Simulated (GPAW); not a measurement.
# Band structure of BaTe

A single layer of BaTe with a hexagonal cell, flat, with a = 5.717 Å in the plane. These bands were computed with PBE in GPAW (a plane-wave cutoff of 450 eV). Dots are the computed points. Zero is the top of the valence band.

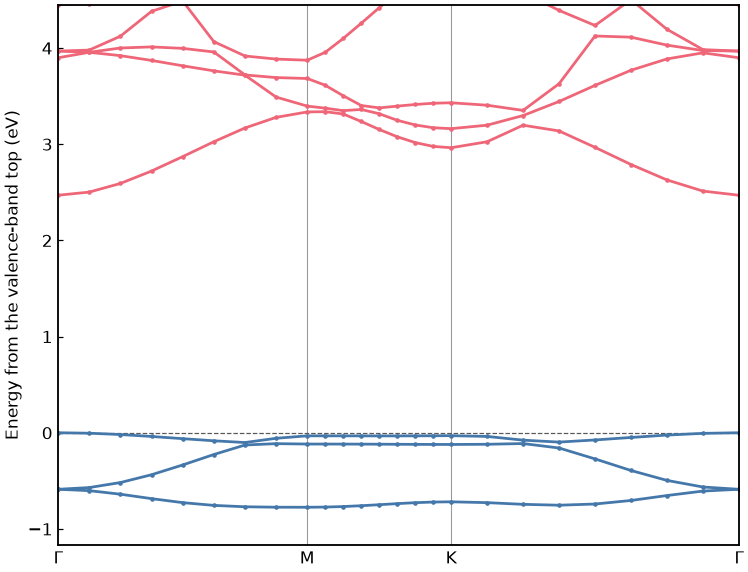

Both band edges lie at Γ on this path. The smallest gap on the path, 2.47 eV, is a vertical one to within 0.01 eV. The top valence bands (3 of them) reach down to −0.8 eV. Gaps from PBE tend to fall short of measured ones, often by a third or more. Spin–orbit coupling is left out.

Wall times in the study that this comes from, which may hold more runs than are used here (GPAW, PBE, BaTe, 2 atoms, cutoff 450 eV), all on 4 MPI ranks of Arm Neoverse V1, shared host:

| run | k-mesh | wall time |
| --- | --- | --- |
| SCF | 6×6×1 | 9.1 s |
| bands | – | 15 s |

Each time is that of one step. Some steps read the files of earlier runs, which need not all be listed here.
